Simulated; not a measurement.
# Band structure of 1T-VSe₂ under blue phosphorene by spin

1T-VSe₂ under blue phosphorene, with a = 3.119 Å in the plane. Calculated with the RPBE+U functional (a plane-wave cutoff of 420 eV and 18 × 18 × 1 k-points). The cell of 5 atoms carries a moment of 0.73 μB. Zero is the Fermi level, the same for both spins.

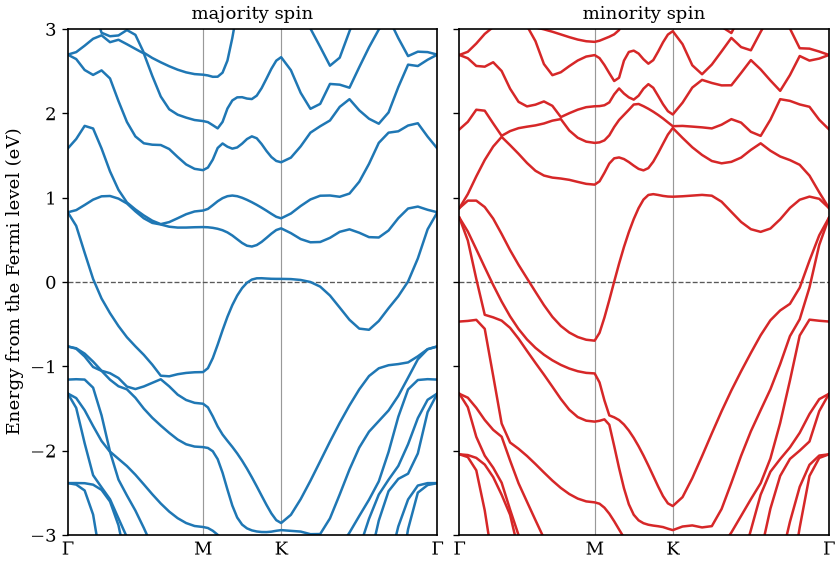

One majority band crosses the Fermi level. Three minority bands cross the Fermi level. The bands are those of this one magnetic state; whether another order of the moments lies lower isn't tested here. The run leaves out spin–orbit coupling, which splits some of these bands by up to a few tenths of an eV.

The run (SCF, bands and DOS, RPBE+U-D3(BJ), spin-polarised, VP2Se2, 5 atoms, k-mesh 18×18×1, cutoff 420 eV) took 7.8 min on 4 threads of Arm Neoverse V2, shared host.
